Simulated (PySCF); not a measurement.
# BOF (fluoro(oxo)borane): levels of theory compared

Wanted: a comparison of 5 runs (BLYP/cc-pVTZ, PBE/cc-pVTZ, SVWN5/cc-pVTZ, TPSS/cc-pVTZ, revPBE/cc-pVTZ) of BOF (fluoro(oxo)borane). The job is set up through a Python script.

The results are computed with PySCF 2.14.0.

4 further runs of the same task are left out: 1 that didn't finish, 3 set aside as unsound or not needed. Runs told in other sessions of the task aren't counted.

## (1) The molecule

The species is BOF (3 atoms), meant as a singlet with charge 0. As SMILES, `O=BF`. The shape is that of a PBE0-D4/def2-TZVP optimisation.

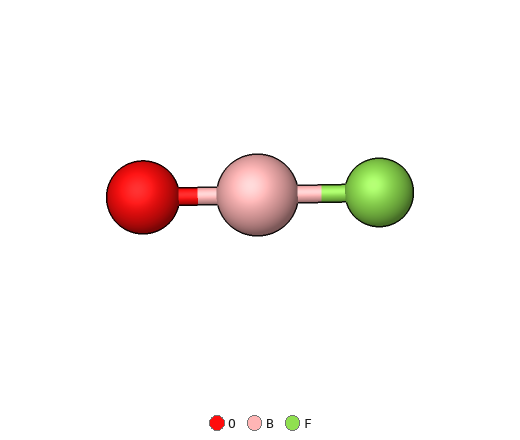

The structure, seen from a chosen angle (oxygen red, boron pink, fluorine green).

## (2) The energy at BLYP/cc-pVTZ (run 1)

Input file input.py:

```python
from pyscf import gto, dft

mol = gto.Mole()
mol.atom = '''
O      1.857790    -1.067884     0.906880
B      0.038361    -0.021921     0.018708
F     -1.896151     1.089994    -0.925588
'''
mol.max_memory = 1860
mol.basis = 'cc-pvtz'
mol.verbose = 3
mol.unit = 'bohr'
mol.charge = 0
mol.build()

mf = dft.RKS(mol, xc='blyp')
mf.grids.level = 5
mf.conv_tol = 1e-10
mf.kernel()
if not mf.converged:
    mf = mf.newton().run(mf.mo_coeff, mf.mo_occ)

etot = mf.e_tot
print('Final energy', etot)
```

Started as:

```bash
OMP_NUM_THREADS=1 python input.py
```

Log:

```text
converged SCF energy = -200.065600044101
Final energy -200.06560004410147
```

Run time: 7.2 s. Hardware: 1 thread of Arm Neoverse V2, shared host; peak memory 0.42 GiB.

## (3) The energy at PBE/cc-pVTZ (run 2)

Input file calc.py:

```python
# O=BF
from pyscf import gto, dft

molecule = gto.M(
    atom=[
    ('O', (0.983100, -0.565100, 0.479900)),
    ('B', (0.020300, -0.011600, 0.009900)),
    ('F', (-1.003400, 0.576800, -0.489800)),
],
    max_memory=1860,
    verbose=3,
    basis='cc-pvtz',
    spin=0,
    charge=0,
)

mf = dft.RKS(molecule)
mf.xc = 'pbe'
mf.conv_tol = 1e-10
mf.grids.level = 5
mf.kernel()
if not mf.converged:
    mf = mf.newton().run(mf.mo_coeff, mf.mo_occ)

e_final = mf.e_tot
print('E = %.10f Eh' % e_final)
```

Started as:

```bash
OMP_NUM_THREADS=1 python calc.py
```

Log:

```text
converged SCF energy = -199.871467688916
E = -199.8714676889 Eh
```

It took 7.2 s on 1 thread of Arm Neoverse V2, shared host; peak memory 0.42 GiB.

Runs 3 to 4 aren't shown in full; the table further down has their settings and results.

## (4) A single-point energy at revPBE/cc-pVTZ (run 5)

Input file run.py:

```python
# O=BF
from pyscf import gto, dft

system = gto.Mole()
system.atom = '''
O      1.857790    -1.067884     0.906880
B      0.038361    -0.021921     0.018708
F     -1.896151     1.089994    -0.925588
'''
system.verbose = 3
system.unit = 'bohr'
system.max_memory = 1860
system.basis = 'cc-pvtz'
system.build()

mf = dft.RKS(system, xc='revpbe')
mf.grids.level = 5
mf.conv_tol = 1e-10
mf.kernel()
if not mf.converged:
    mf = mf.newton().run(mf.mo_coeff, mf.mo_occ)

e_tot = mf.e_tot
print('E(%s) = %.9f' % ('REVPBE', e_tot))
```

Started as:

```bash
OMP_NUM_THREADS=1 python run.py
```

Log:

```text
converged SCF energy = -200.015859956174
E(REVPBE) = -200.015859956
```

It took 7.2 s on 1 thread of Arm Neoverse V2, shared host; peak memory 0.42 GiB.

## (5) Overview of the runs

```tsv
run	level	energy (Eh)	dipole moment (D)	HOMO energy (eV)	LUMO energy (eV)	wall time
1	BLYP/cc-pVTZ	-200.065600	2.03	-8.47	-1.04	7.2 s
2	PBE/cc-pVTZ	-199.871468	2.02	-8.58	-1.00	7.2 s
3	SVWN5/cc-pVTZ	-198.650051	2.02	-8.84	-1.21	5.1 s
4	TPSS/cc-pVTZ	-200.098137	2.04	-8.65	-0.79	16 s
5	revPBE/cc-pVTZ	-200.015860	2.02	-8.50	-0.90	7.2 s
```

## (6) What came out

| quantity | value |
| --- | --- |
| run 5: total energy | -200.01586 Eh |
| run 5: dipole moment | 2.02 D |
| run 5: HOMO energy | -8.50 eV |
| run 5: LUMO energy | -0.90 eV |
| run 5: HOMO–LUMO gap | 7.59 eV |

**Reading.** The dipole moment (its size) runs from 2.02 D (SVWN5/cc-pVTZ) to 2.04 D (TPSS/cc-pVTZ). The HOMO–LUMO gap runs from 7.43 eV (BLYP/cc-pVTZ) to 7.86 eV (TPSS/cc-pVTZ). Totals of different functionals can't be ranked against each other. All runs together took 43 s, the longest 16 s.
